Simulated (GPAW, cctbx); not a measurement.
# Where the spherical-atom model fails for AlN

AlN in the hexagonal space group P6₃mc, with a = 3.121 Å and c = 5.002 Å. X-ray intensities were simulated from a PBE density from GPAW (a 550 eV cutoff and 7 × 7 × 4 k-points), with known thermal motion and noise (60,000 counts for the strongest reflection, and 1 % on top), and then refined in cctbx with spherical atoms, as is usual. The goodness of fit tells how far the misfit exceeds the noise, for three ranges of the data; d is the spacing of the reflecting planes.

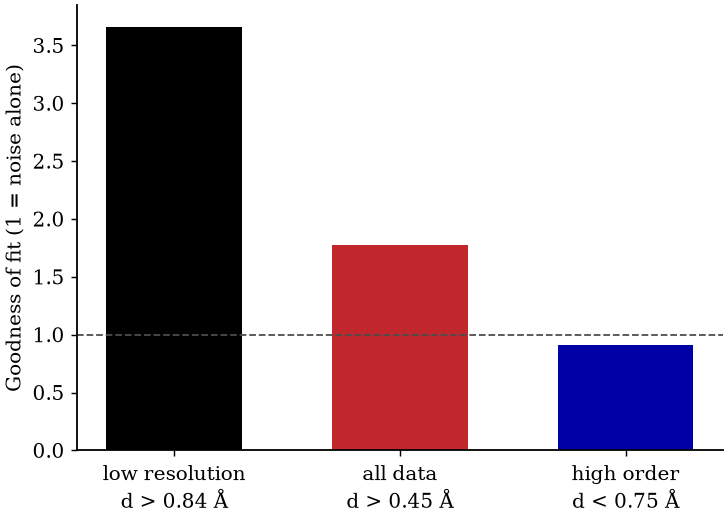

With the low-resolution data alone the goodness of fit is 3.7, with the high-order data 0.9. Electrons moved by bonding scatter mostly to low angles, and spherical atoms can't follow them there. In all three fits the displacement parameters stay within 5 % or three standard uncertainties of the true ones.

Run times and hardware (AlN), on shared hosts:

| program | run | level | atoms | k-mesh | cutoff | hardware | runs | wall time |
| --- | --- | --- | --- | --- | --- | --- | --- | --- |
| GPAW | SCF and density | PBE | 4 | 7×7×4 | 550 eV | 4 MPI ranks of AMD EPYC 9R14 (Zen 4) | 1 | 5.1 s |
| cctbx | simulated reflections | – | – | – | – | 1 thread of AMD EPYC 9R14 (Zen 4) | 1 | 0.22 s |
| cctbx | refinement | – | – | – | – | 1 thread of AMD EPYC 9R14 (Zen 4) | 3 | 0.31 to 0.33 s each |

Each time is that of one step. Some steps read the files of earlier runs, which need not all be listed here.
